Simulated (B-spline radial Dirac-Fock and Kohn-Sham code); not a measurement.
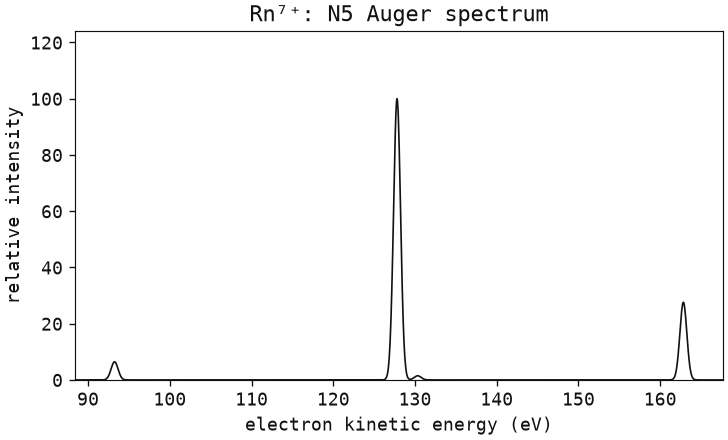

The Auger multiplet of an N5 hole with both final holes in O23, broadened by 1.0 eV full width. Kinetic energies count from the vacuum level; very weak lines are left out. Lines are named by their largest jj component, which in light atoms can differ from the customary names. The figure is for radon in charge state +7 (Rn⁷⁺) ([Xe] 4f14 5d10 6s1). Method: Dirac–Fock ΔSCF energies in intermediate coupling of the two holes, Coulomb rates, valence shells as spectators (computed with a radial B-spline solver).

### How wide is the N5 level from this decay?

0.0334 eV from this multiplet.

The run behind this took 87 s of wall time on one thread of Arm Neoverse N1. The host was shared with other jobs, which can slow a run.
